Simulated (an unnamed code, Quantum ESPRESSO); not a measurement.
# 2H-WSeTe, 2 layers, AA' stacking: the dipole at a withheld member of a series

How the rows were computed: Quantum ESPRESSO 7.5, PBE, GBRV ultrasoft. Cell and atoms are relaxed without a field with a D3(BJ) correction and then held. Sawtooth field with dipole correction, 17 Å of vacuum in the starting cell, Fermi-Dirac smearing of 0.002 Ry; bands along a path at each field. The series steps the field along the normal.

```tsv
field along the normal	dipole (e Å)
0 V/Å	−0.074
0.05 V/Å	−0.041
0.1 V/Å	−0.008
0.3 V/Å	0.125
0.4 V/Å	0.191
```

**Question.** What is the dipole at 0.2 V/Å?

By hand: The rows at 0.1 V/Å and 0.3 V/Å give a slope of (0.125 − (−0.008))/(0.3 − (0.1)) = 0.665, so a straight line gives 0.059 e Å. A parabola through these and the row at 0.05 V/Å gives 0.058 e Å.

What the calculation gave: 0.058 e Å. The line misses by +0.001 and the parabola by 0.000 e Å. Both misses are under 5 % of the step from the nearer row.

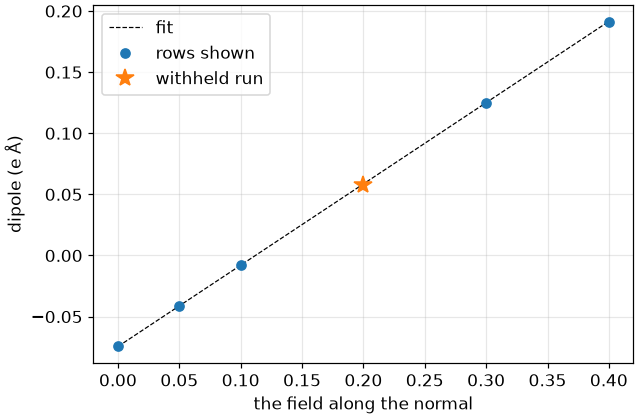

The rows shown, the fit and the withheld run.

Caveats: Ions are held; semilocal gaps are too small; in strong fields empty levels can belong to the vacuum; one stacking. Members without a usable value, or on the other side of zero field or charge, are not listed.

Wall times in the study that this comes from, which may hold more runs than are used here (PBE, TeWSe, 6 atoms), all on 4 MPI ranks of Arm Neoverse V1, shared host:

| program | run | k-mesh | cutoff | runs | wall time |
| --- | --- | --- | --- | --- | --- |
| Quantum ESPRESSO's pw.x | SCF | 12×12×1 | 40 Ry | 11 | 2.7 to 5.5 min each |
| Quantum ESPRESSO's pp.x | post-processing | – | – | 11 | 1.4 s each |
| Quantum ESPRESSO's pw.x | bands at fixed density | – | 40 Ry | 11 | 66 to 73 s each |

Each time is that of one step. Some steps read the files of earlier runs, which need not all be listed here.

[Logs are printed without paths, hosts, clocks, repeated set-up lines and the standing remarks that a program may print on its own settings, such as how far it seeks lower states.]
